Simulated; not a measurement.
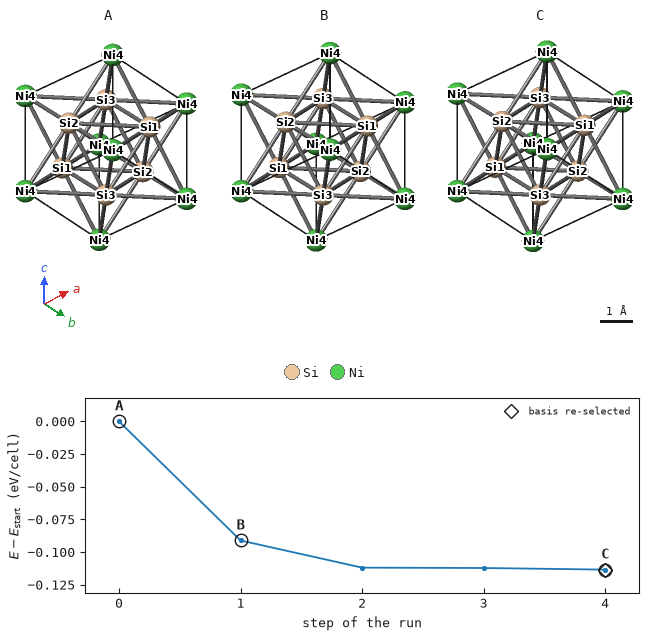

Frames of a relaxation of crystalline Si$_{3}$Ni (a generated structure, set up in Pm-3m) (coarse preliminary run), marked on the history of the run. Style: ball-and-stick. Shown: the cell of the calculation, from a free direction.

Method: DFT PBE, scalar-relativistic, plane waves, PAW. Settings: plane-wave cutoff 420 eV; k-point mesh 6 × 6 × 6; occupations gaussian; smearing width 0.1 eV; collinear spin; cell and atoms relaxed; force threshold 0.04 eV/Å; at most 70 steps.

**Describe the path.**

The atoms keep their places relative to the cell (all moves are under 0.005 Å). The volume changes by +7.5 %, with a = b = c 3.637 → 3.726 Å (+2.4 %). Among the contacts that change: Si1–Ni4 2.572 → 2.634 Å, Si1–Si2 2.572 → 2.634 Å. The space group stays Pm-3m (No. 221). The energy falls by 0.113 eV per cell of the calculation in 3 accepted moves (4 points after the start). All forces vanish by symmetry, so only the cell relaxes. The pressure goes from 10.68 to 0.06 GPa. At 1 point the geometry stayed and the basis and grid were re-selected for the new cell (energy shift of 1.2 meV per cell of the calculation at most each time). The program noted that the starting moments weren't kept. From step 0 to 1: volume +4.1 %, energy −91.1 meV per cell of the calculation. From step 1 to 4: volume +3.3 %, energy −22.3 meV per cell of the calculation.

| step | E − E(0), meV/atom | pressure, GPa | volume, Å³/atom | note |
| --- | --- | --- | --- | --- |
| 0 | 0.00 | 10.68 | 12.024 |  |
| 1 | -22.77 | 4.31 | 12.521 |  |
| 2 | -27.96 | 0.50 | 12.881 |  |
| 3 | -28.03 | 0.03 | 12.929 |  |
| 4 | -28.34 | 0.06 | 12.929 | same geometry, new basis |

Run time: the PBE cell relaxation behind this (4 atoms in its input) took 33 s of wall time on one thread of Intel Xeon at 2.5 GHz (Skylake/Cascade Lake), with a peak memory of 0.36 GiB. Command: `dft run input.yaml --threads 1 --pin off --max-ram 2560MiB --backend cpu --events-out ev --progress --plain --runs-dir out`. The host was shared, and the program was a development build.
